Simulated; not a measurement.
Molecular dynamics, with input and output: BN2H8F (part 2 of 3)

BN2H8F; RKS PBE-D4/6-31G*. It belongs to a series of runs on one base structure; here: dynamics from the highest image of the converged band.

Geometry of the input (Å):
```
B  -1.5379  -0.7182  -0.1856
F  0.3063  -0.3437  -1.8655
H  -2.1849  0.0760  -0.8182
H  -1.4453  -1.8792  -0.4840
H  0.9153  0.5150  0.5619
N  -1.0195  -0.3049  1.0683
H  0.8666  0.1117  -1.2166
N  1.7831  0.9142  0.1935
H  -0.6322  -0.9620  1.7449
H  -1.2399  0.5981  1.4875
H  2.4993  0.2540  -0.0942
H  1.6891  1.7389  -0.3919
```

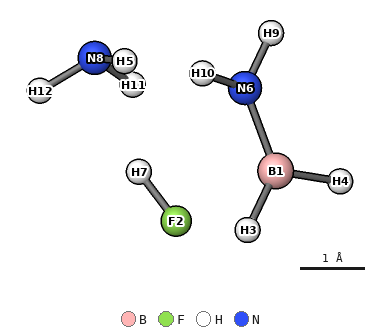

Fig. 1: The geometry at step 140 of the log (ball-and-stick view, seen at a tilt; atoms are numbered from 1 in the order of the input).

### Log, continued
```
md step    86: t =    43.00 fs  T =   191.2 K  F+E_penalty+E_count = -6495.84642392 eV  E_kin = 0.247142 eV  conserved = -6495.59928188 eV  (31 SCF iters, 3 dispersion substeps)
md step    87: t =    43.50 fs  T =   191.6 K  F+E_penalty+E_count = -6495.84698289 eV  E_kin = 0.247610 eV  conserved = -6495.59937239 eV  (31 SCF iters, 3 dispersion substeps)
md step    88: t =    44.00 fs  T =   180.5 K  F+E_penalty+E_count = -6495.83237772 eV  E_kin = 0.233373 eV  conserved = -6495.59900516 eV  (30 SCF iters, 3 dispersion substeps)
md step    89: t =    44.50 fs  T =   162.3 K  F+E_penalty+E_count = -6495.80814917 eV  E_kin = 0.209779 eV  conserved = -6495.59836992 eV  (26 SCF iters, 3 dispersion substeps)
md step    90: t =    45.00 fs  T =   144.0 K  F+E_penalty+E_count = -6495.78391423 eV  E_kin = 0.186111 eV  conserved = -6495.59780306 eV  (31 SCF iters, 3 dispersion substeps)
md step    91: t =    45.50 fs  T =   132.1 K  F+E_penalty+E_count = -6495.76831890 eV  E_kin = 0.170750 eV  conserved = -6495.59756847 eV  (31 SCF iters, 3 dispersion substeps)
md step    92: t =    46.00 fs  T =   129.5 K  F+E_penalty+E_count = -6495.76503968 eV  E_kin = 0.167339 eV  conserved = -6495.59770090 eV  (31 SCF iters, 3 dispersion substeps)
md step    93: t =    46.50 fs  T =   134.7 K  F+E_penalty+E_count = -6495.77214601 eV  E_kin = 0.174110 eV  conserved = -6495.59803595 eV  (31 SCF iters, 3 dispersion substeps)
md step    94: t =    47.00 fs  T =   144.0 K  F+E_penalty+E_count = -6495.78445735 eV  E_kin = 0.186087 eV  conserved = -6495.59837012 eV  (31 SCF iters, 3 dispersion substeps)
md step    95: t =    47.50 fs  T =   153.2 K  F+E_penalty+E_count = -6495.79662091 eV  E_kin = 0.198032 eV  conserved = -6495.59858858 eV  (30 SCF iters, 3 dispersion substeps)
md step    96: t =    48.00 fs  T =   159.6 K  F+E_penalty+E_count = -6495.80498653 eV  E_kin = 0.206307 eV  conserved = -6495.59867919 eV  (30 SCF iters, 3 dispersion substeps)
md step    97: t =    48.50 fs  T =   161.9 K  F+E_penalty+E_count = -6495.80796569 eV  E_kin = 0.209295 eV  conserved = -6495.59867063 eV  (30 SCF iters, 3 dispersion substeps)
md step    98: t =    49.00 fs  T =   160.2 K  F+E_penalty+E_count = -6495.80569704 eV  E_kin = 0.207120 eV  conserved = -6495.59857746 eV  (31 SCF iters, 3 dispersion substeps)
md step    99: t =    49.50 fs  T =   155.8 K  F+E_penalty+E_count = -6495.79980623 eV  E_kin = 0.201408 eV  conserved = -6495.59839844 eV  (31 SCF iters, 3 dispersion substeps)
md step   100: t =    50.00 fs  T =   151.0 K  F+E_penalty+E_count = -6495.79330317 eV  E_kin = 0.195141 eV  conserved = -6495.59816229 eV  (31 SCF iters, 3 dispersion substeps)
md step   101: t =    50.50 fs  T =   148.6 K  F+E_penalty+E_count = -6495.78998856 eV  E_kin = 0.192017 eV  conserved = -6495.59797156 eV  (31 SCF iters, 3 dispersion substeps)
md step   102: t =    51.00 fs  T =   150.7 K  F+E_penalty+E_count = -6495.79280816 eV  E_kin = 0.194832 eV  conserved = -6495.59797650 eV  (31 SCF iters, 3 dispersion substeps)
md step   103: t =    51.50 fs  T =   157.3 K  F+E_penalty+E_count = -6495.80162400 eV  E_kin = 0.203364 eV  conserved = -6495.59825952 eV  (31 SCF iters, 3 dispersion substeps)
md step   104: t =    52.00 fs  T =   165.1 K  F+E_penalty+E_count = -6495.81210171 eV  E_kin = 0.213381 eV  conserved = -6495.59872074 eV  (30 SCF iters, 3 dispersion substeps)
md step   105: t =    52.50 fs  T =   168.8 K  F+E_penalty+E_count = -6495.81730571 eV  E_kin = 0.218208 eV  conserved = -6495.59909794 eV  (31 SCF iters, 3 dispersion substeps)
md step   106: t =    53.00 fs  T =   164.4 K  F+E_penalty+E_count = -6495.81163549 eV  E_kin = 0.212497 eV  conserved = -6495.59913826 eV  (26 SCF iters, 3 dispersion substeps)
md step   107: t =    53.50 fs  T =   151.5 K  F+E_penalty+E_count = -6495.79457244 eV  E_kin = 0.195785 eV  conserved = -6495.59878712 eV  (30 SCF iters, 3 dispersion substeps)
md step   108: t =    54.00 fs  T =   134.0 K  F+E_penalty+E_count = -6495.77146878 eV  E_kin = 0.173230 eV  conserved = -6495.59823881 eV  (31 SCF iters, 3 dispersion substeps)
md step   109: t =    54.50 fs  T =   118.2 K  F+E_penalty+E_count = -6495.75064982 eV  E_kin = 0.152850 eV  conserved = -6495.59780014 eV  (31 SCF iters, 3 dispersion substeps)
md step   110: t =    55.00 fs  T =   109.2 K  F+E_penalty+E_count = -6495.73884331 eV  E_kin = 0.141172 eV  conserved = -6495.59767167 eV  (31 SCF iters, 3 dispersion substeps)
md step   111: t =    55.50 fs  T =   108.5 K  F+E_penalty+E_count = -6495.73813184 eV  E_kin = 0.140300 eV  conserved = -6495.59783172 eV  (31 SCF iters, 3 dispersion substeps)
md step   112: t =    56.00 fs  T =   114.5 K  F+E_penalty+E_count = -6495.74615291 eV  E_kin = 0.148044 eV  conserved = -6495.59810923 eV  (31 SCF iters, 3 dispersion substeps)
md step   113: t =    56.50 fs  T =   123.9 K  F+E_penalty+E_count = -6495.75856404 eV  E_kin = 0.160218 eV  conserved = -6495.59834654 eV  (31 SCF iters, 3 dispersion substeps)
md step   114: t =    57.00 fs  T =   133.8 K  F+E_penalty+E_count = -6495.77143782 eV  E_kin = 0.172943 eV  conserved = -6495.59849495 eV  (31 SCF iters, 3 dispersion substeps)
md step   115: t =    57.50 fs  T =   142.0 K  F+E_penalty+E_count = -6495.78214436 eV  E_kin = 0.183558 eV  conserved = -6495.59858628 eV  (31 SCF iters, 3 dispersion substeps)
md step   116: t =    58.00 fs  T =   147.3 K  F+E_penalty+E_count = -6495.78904043 eV  E_kin = 0.190393 eV  conserved = -6495.59864721 eV  (31 SCF iters, 3 dispersion substeps)
md step   117: t =    58.50 fs  T =   148.9 K  F+E_penalty+E_count = -6495.79115767 eV  E_kin = 0.192507 eV  conserved = -6495.59865032 eV  (31 SCF iters, 3 dispersion substeps)
md step   118: t =    59.00 fs  T =   147.0 K  F+E_penalty+E_count = -6495.78859538 eV  E_kin = 0.190054 eV  conserved = -6495.59854095 eV  (31 SCF iters, 3 dispersion substeps)
md step   119: t =    59.50 fs  T =   143.1 K  F+E_penalty+E_count = -6495.78324097 eV  E_kin = 0.184930 eV  conserved = -6495.59831059 eV  (31 SCF iters, 3 dispersion substeps)
md step   120: t =    60.00 fs  T =   139.8 K  F+E_penalty+E_count = -6495.77877275 eV  E_kin = 0.180722 eV  conserved = -6495.59805103 eV  (31 SCF iters, 3 dispersion substeps)
md step   121: t =    60.50 fs  T =   140.2 K  F+E_penalty+E_count = -6495.77919369 eV  E_kin = 0.181264 eV  conserved = -6495.59792996 eV  (31 SCF iters, 3 dispersion substeps)
md step   122: t =    61.00 fs  T =   145.6 K  F+E_penalty+E_count = -6495.78632235 eV  E_kin = 0.188246 eV  conserved = -6495.59807629 eV  (31 SCF iters, 3 dispersion substeps)
md step   123: t =    61.50 fs  T =   154.3 K  F+E_penalty+E_count = -6495.79793978 eV  E_kin = 0.199483 eV  conserved = -6495.59845666 eV  (26 SCF iters, 3 dispersion substeps)
md step   124: t =    62.00 fs  T =   162.1 K  F+E_penalty+E_count = -6495.80835077 eV  E_kin = 0.209485 eV  conserved = -6495.59886569 eV  (31 SCF iters, 3 dispersion substeps)
md step   125: t =    62.50 fs  T =   164.3 K  F+E_penalty+E_count = -6495.81145205 eV  E_kin = 0.212391 eV  conserved = -6495.59906138 eV  (31 SCF iters, 3 dispersion substeps)
md step   126: t =    63.00 fs  T =   158.9 K  F+E_penalty+E_count = -6495.80431494 eV  E_kin = 0.205376 eV  conserved = -6495.59893939 eV  (31 SCF iters, 3 dispersion substeps)
md step   127: t =    63.50 fs  T =   147.1 K  F+E_penalty+E_count = -6495.78874490 eV  E_kin = 0.190145 eV  conserved = -6495.59859947 eV  (31 SCF iters, 3 dispersion substeps)
md step   128: t =    64.00 fs  T =   132.7 K  F+E_penalty+E_count = -6495.76983648 eV  E_kin = 0.171582 eV  conserved = -6495.59825434 eV  (30 SCF iters, 3 dispersion substeps)
md step   129: t =    64.50 fs  T =   119.7 K  F+E_penalty+E_count = -6495.75283885 eV  E_kin = 0.154775 eV  conserved = -6495.59806415 eV  (31 SCF iters, 3 dispersion substeps)
md step   130: t =    65.00 fs  T =   110.4 K  F+E_penalty+E_count = -6495.74073833 eV  E_kin = 0.142698 eV  conserved = -6495.59804007 eV  (31 SCF iters, 3 dispersion substeps)
md step   131: t =    65.50 fs  T =   105.1 K  F+E_penalty+E_count = -6495.73399181 eV  E_kin = 0.135905 eV  conserved = -6495.59808691 eV  (31 SCF iters, 3 dispersion substeps)
md step   132: t =    66.00 fs  T =   103.5 K  F+E_penalty+E_count = -6495.73184810 eV  E_kin = 0.133727 eV  conserved = -6495.59812135 eV  (30 SCF iters, 3 dispersion substeps)
md step   133: t =    66.50 fs  T =   104.8 K  F+E_penalty+E_count = -6495.73358138 eV  E_kin = 0.135439 eV  conserved = -6495.59814257 eV  (30 SCF iters, 3 dispersion substeps)
md step   134: t =    67.00 fs  T =   108.6 K  F+E_penalty+E_count = -6495.73859328 eV  E_kin = 0.140392 eV  conserved = -6495.59820099 eV  (31 SCF iters, 3 dispersion substeps)
md step   135: t =    67.50 fs  T =   114.1 K  F+E_penalty+E_count = -6495.74577644 eV  E_kin = 0.147457 eV  conserved = -6495.59831987 eV  (31 SCF iters, 3 dispersion substeps)
md step   136: t =    68.00 fs  T =   119.7 K  F+E_penalty+E_count = -6495.75323635 eV  E_kin = 0.154781 eV  conserved = -6495.59845516 eV  (31 SCF iters, 3 dispersion substeps)
md step   137: t =    68.50 fs  T =   124.1 K  F+E_penalty+E_count = -6495.75896036 eV  E_kin = 0.160438 eV  conserved = -6495.59852191 eV  (30 SCF iters, 3 dispersion substeps)
md step   138: t =    69.00 fs  T =   126.6 K  F+E_penalty+E_count = -6495.76205756 eV  E_kin = 0.163599 eV  conserved = -6495.59845859 eV  (31 SCF iters, 3 dispersion substeps)
md step   139: t =    69.50 fs  T =   127.9 K  F+E_penalty+E_count = -6495.76362016 eV  E_kin = 0.165335 eV  conserved = -6495.59828554 eV  (30 SCF iters, 3 dispersion substeps)
md step   140: t =    70.00 fs  T =   130.1 K  F+E_penalty+E_count = -6495.76634646 eV  E_kin = 0.168228 eV  conserved = -6495.59811830 eV  (27 SCF iters, 3 dispersion substeps)
md step   141: t =    70.50 fs  T =   135.1 K  F+E_penalty+E_count = -6495.77277360 eV  E_kin = 0.174668 eV  conserved = -6495.59810592 eV  (30 SCF iters, 3 dispersion substeps)
md step   142: t =    71.00 fs  T =   143.0 K  F+E_penalty+E_count = -6495.78308962 eV  E_kin = 0.184779 eV  conserved = -6495.59831098 eV  (31 SCF iters, 3 dispersion substeps)
md step   143: t =    71.50 fs  T =   151.4 K  F+E_penalty+E_count = -6495.79427276 eV  E_kin = 0.195643 eV  conserved = -6495.59862955 eV  (31 SCF iters, 3 dispersion substeps)
md step   144: t =    72.00 fs  T =   156.9 K  F+E_penalty+E_count = -6495.80165593 eV  E_kin = 0.202805 eV  conserved = -6495.59885136 eV  (31 SCF iters, 3 dispersion substeps)
md step   145: t =    72.50 fs  T =   157.2 K  F+E_penalty+E_count = -6495.80199821 eV  E_kin = 0.203168 eV  conserved = -6495.59883069 eV  (30 SCF iters, 3 dispersion substeps)
md step   146: t =    73.00 fs  T =   152.4 K  F+E_penalty+E_count = -6495.79560706 eV  E_kin = 0.196999 eV  conserved = -6495.59860757 eV  (30 SCF iters, 3 dispersion substeps)
md step   147: t =    73.50 fs  T =   145.0 K  F+E_penalty+E_count = -6495.78577967 eV  E_kin = 0.187422 eV  conserved = -6495.59835793 eV  (31 SCF iters, 3 dispersion substeps)
md step   148: t =    74.00 fs  T =   137.7 K  F+E_penalty+E_count = -6495.77627479 eV  E_kin = 0.178050 eV  conserved = -6495.59822438 eV  (31 SCF iters, 3 dispersion substeps)
md step   149: t =    74.50 fs  T =   132.3 K  F+E_penalty+E_count = -6495.76921501 eV  E_kin = 0.171010 eV  conserved = -6495.59820512 eV  (30 SCF iters, 3 dispersion substeps)
md step   150: t =    75.00 fs  T =   129.1 K  F+E_penalty+E_count = -6495.76502166 eV  E_kin = 0.166818 eV  conserved = -6495.59820403 eV  (30 SCF iters, 3 dispersion substeps)
md step   151: t =    75.50 fs  T =   128.1 K  F+E_penalty+E_count = -6495.76371712 eV  E_kin = 0.165553 eV  conserved = -6495.59816407 eV  (31 SCF iters, 3 dispersion substeps)
md step   152: t =    76.00 fs  T =   129.7 K  F+E_penalty+E_count = -6495.76574173 eV  E_kin = 0.167615 eV  conserved = -6495.59812626 eV  (31 SCF iters, 3 dispersion substeps)
md step   153: t =    76.50 fs  T =   134.0 K  F+E_penalty+E_count = -6495.77141910 eV  E_kin = 0.173250 eV  conserved = -6495.59816890 eV  (31 SCF iters, 3 dispersion substeps)
md step   154: t =    77.00 fs  T =   140.5 K  F+E_penalty+E_count = -6495.77988427 eV  E_kin = 0.181568 eV  conserved = -6495.59831593 eV  (31 SCF iters, 3 dispersion substeps)
md step   155: t =    77.50 fs  T =   147.2 K  F+E_penalty+E_count = -6495.78877531 eV  E_kin = 0.190267 eV  conserved = -6495.59850822 eV  (31 SCF iters, 3 dispersion substeps)
md step   156: t =    78.00 fs  T =   152.0 K  F+E_penalty+E_count = -6495.79513630 eV  E_kin = 0.196494 eV  conserved = -6495.59864259 eV  (31 SCF iters, 3 dispersion substeps)
md step   157: t =    78.50 fs  T =   153.4 K  F+E_penalty+E_count = -6495.79697827 eV  E_kin = 0.198345 eV  conserved = -6495.59863322 eV  (31 SCF iters, 3 dispersion substeps)
md step   158: t =    79.00 fs  T =   151.7 K  F+E_penalty+E_count = -6495.79456451 eV  E_kin = 0.196101 eV  conserved = -6495.59846376 eV  (27 SCF iters, 3 dispersion substeps)
md step   159: t =    79.50 fs  T =   148.8 K  F+E_penalty+E_count = -6495.79060556 eV  E_kin = 0.192390 eV  conserved = -6495.59821568 eV  (31 SCF iters, 3 dispersion substeps)
md step   160: t =    80.00 fs  T =   147.7 K  F+E_penalty+E_count = -6495.78897002 eV  E_kin = 0.190928 eV  conserved = -6495.59804212 eV  (31 SCF iters, 3 dispersion substeps)
md step   161: t =    80.50 fs  T =   150.3 K  F+E_penalty+E_count = -6495.79236771 eV  E_kin = 0.194297 eV  conserved = -6495.59807092 eV  (30 SCF iters, 3 dispersion substeps)
md step   162: t =    81.00 fs  T =   156.4 K  F+E_penalty+E_count = -6495.80046030 eV  E_kin = 0.202162 eV  conserved = -6495.59829793 eV  (31 SCF iters, 3 dispersion substeps)
md step   163: t =    81.50 fs  T =   163.5 K  F+E_penalty+E_count = -6495.80992261 eV  E_kin = 0.211342 eV  conserved = -6495.59858063 eV  (31 SCF iters, 3 dispersion substeps)
md step   164: t =    82.00 fs  T =   168.5 K  F+E_penalty+E_count = -6495.81651392 eV  E_kin = 0.217757 eV  conserved = -6495.59875681 eV  (30 SCF iters, 3 dispersion substeps)
md step   165: t =    82.50 fs  T =   169.2 K  F+E_penalty+E_count = -6495.81746836 eV  E_kin = 0.218699 eV  conserved = -6495.59876932 eV  (30 SCF iters, 3 dispersion substeps)
md step   166: t =    83.00 fs  T =   165.4 K  F+E_penalty+E_count = -6495.81241963 eV  E_kin = 0.213746 eV  conserved = -6495.59867315 eV  (31 SCF iters, 3 dispersion substeps)
md step   167: t =    83.50 fs  T =   158.0 K  F+E_penalty+E_count = -6495.80270942 eV  E_kin = 0.204169 eV  conserved = -6495.59854084 eV  (31 SCF iters, 3 dispersion substeps)
md step   168: t =    84.00 fs  T =   148.5 K  F+E_penalty+E_count = -6495.79036669 eV  E_kin = 0.191977 eV  conserved = -6495.59838965 eV  (31 SCF iters, 3 dispersion substeps)
md step   169: t =    84.50 fs  T =   138.9 K  F+E_penalty+E_count = -6495.77778330 eV  E_kin = 0.179576 eV  conserved = -6495.59820760 eV  (31 SCF iters, 3 dispersion substeps)
md step   170: t =    85.00 fs  T =   131.3 K  F+E_penalty+E_count = -6495.76776798 eV  E_kin = 0.169744 eV  conserved = -6495.59802403 eV  (31 SCF iters, 3 dispersion substeps)
md step   171: t =    85.50 fs  T =   127.7 K  F+E_penalty+E_count = -6495.76304154 eV  E_kin = 0.165121 eV  conserved = -6495.59792016 eV  (31 SCF iters, 3 dispersion substeps)
md step   172: t =    86.00 fs  T =   129.3 K  F+E_penalty+E_count = -6495.76504502 eV  E_kin = 0.167082 eV  conserved = -6495.59796347 eV  (31 SCF iters, 3 dispersion substeps)
md step   173: t =    86.50 fs  T =   135.3 K  F+E_penalty+E_count = -6495.77297982 eV  E_kin = 0.174834 eV  conserved = -6495.59814545 eV  (31 SCF iters, 3 dispersion substeps)
md step   174: t =    87.00 fs  T =   143.6 K  F+E_penalty+E_count = -6495.78396471 eV  E_kin = 0.185581 eV  conserved = -6495.59838386 eV  (31 SCF iters, 3 dispersion substeps)
md step   175: t =    87.50 fs  T =   151.4 K  F+E_penalty+E_count = -6495.79430262 eV  E_kin = 0.195733 eV  conserved = -6495.59857008 eV  (31 SCF iters, 3 dispersion substeps)
md step   176: t =    88.00 fs  T =   156.7 K  F+E_penalty+E_count = -6495.80117083 eV  E_kin = 0.202555 eV  conserved = -6495.59861614 eV  (27 SCF iters, 3 dispersion substeps)
md step   177: t =    88.50 fs  T =   159.0 K  F+E_penalty+E_count = -6495.80397173 eV  E_kin = 0.205477 eV  conserved = -6495.59849424 eV  (31 SCF iters, 3 dispersion substeps)
md step   178: t =    89.00 fs  T =   159.7 K  F+E_penalty+E_count = -6495.80471277 eV  E_kin = 0.206447 eV  conserved = -6495.59826538 eV  (31 SCF iters, 3 dispersion substeps)
md step   179: t =    89.50 fs  T =   161.6 K  F+E_penalty+E_count = -6495.80700539 eV  E_kin = 0.208934 eV  conserved = -6495.59807150 eV  (31 SCF iters, 3 dispersion substeps)
md step   180: t =    90.00 fs  T =   167.0 K  F+E_penalty+E_count = -6495.81388242 eV  E_kin = 0.215824 eV  conserved = -6495.59805814 eV  (31 SCF iters, 3 dispersion substeps)
md step   181: t =    90.50 fs  T =   175.9 K  F+E_penalty+E_count = -6495.82562200 eV  E_kin = 0.227358 eV  conserved = -6495.59826396 eV  (31 SCF iters, 3 dispersion substeps)
md step   182: t =    91.00 fs  T =   186.1 K  F+E_penalty+E_count = -6495.83917788 eV  E_kin = 0.240597 eV  conserved = -6495.59858039 eV  (31 SCF iters, 3 dispersion substeps)
md step   183: t =    91.50 fs  T =   194.1 K  F+E_penalty+E_count = -6495.84977398 eV  E_kin = 0.250939 eV  conserved = -6495.59883528 eV  (31 SCF iters, 3 dispersion substeps)
md step   184: t =    92.00 fs  T =   196.9 K  F+E_penalty+E_count = -6495.85345691 eV  E_kin = 0.254535 eV  conserved = -6495.59892198 eV  (31 SCF iters, 3 dispersion substeps)
md step   185: t =    92.50 fs  T =   193.3 K  F+E_penalty+E_count = -6495.84874889 eV  E_kin = 0.249900 eV  conserved = -6495.59884843 eV  (31 SCF iters, 3 dispersion substeps)
md step   186: t =    93.00 fs  T =   184.1 K  F+E_penalty+E_count = -6495.83664686 eV  E_kin = 0.237967 eV  conserved = -6495.59868031 eV  (31 SCF iters, 3 dispersion substeps)
md step   187: t =    93.50 fs  T =   171.2 K  F+E_penalty+E_count = -6495.81971173 eV  E_kin = 0.221245 eV  conserved = -6495.59846631 eV  (31 SCF iters, 3 dispersion substeps)
md step   188: t =    94.00 fs  T =   157.1 K  F+E_penalty+E_count = -6495.80128709 eV  E_kin = 0.203054 eV  conserved = -6495.59823329 eV  (30 SCF iters, 3 dispersion substeps)
md step   189: t =    94.50 fs  T =   144.6 K  F+E_penalty+E_count = -6495.78496756 eV  E_kin = 0.186936 eV  conserved = -6495.59803129 eV  (30 SCF iters, 3 dispersion substeps)
md step   190: t =    95.00 fs  T =   136.0 K  F+E_penalty+E_count = -6495.77377015 eV  E_kin = 0.175833 eV  conserved = -6495.59793754 eV  (31 SCF iters, 3 dispersion substeps)
md step   191: t =    95.50 fs  T =   132.3 K  F+E_penalty+E_count = -6495.76899608 eV  E_kin = 0.170999 eV  conserved = -6495.59799738 eV  (31 SCF iters, 3 dispersion substeps)
md step   192: t =    96.00 fs  T =   132.6 K  F+E_penalty+E_count = -6495.76960124 eV  E_kin = 0.171423 eV  conserved = -6495.59817777 eV  (31 SCF iters, 3 dispersion substeps)
md step   193: t =    96.50 fs  T =   134.9 K  F+E_penalty+E_count = -6495.77272262 eV  E_kin = 0.174336 eV  conserved = -6495.59838653 eV  (31 SCF iters, 3 dispersion substeps)
```

The PBE-D4/6-31G* dynamics run behind this (12 atoms in its input) took 3.7 min (wall time) on 2 threads of Arm Neoverse V2, with a peak memory of 0.11 GiB. Command: `dft run input.yaml --threads 2 --pin off --max-ram 3072MiB --backend cpu --events-out ev --progress --plain --runs-dir out`. The host was shared with other jobs. The program was a development build.
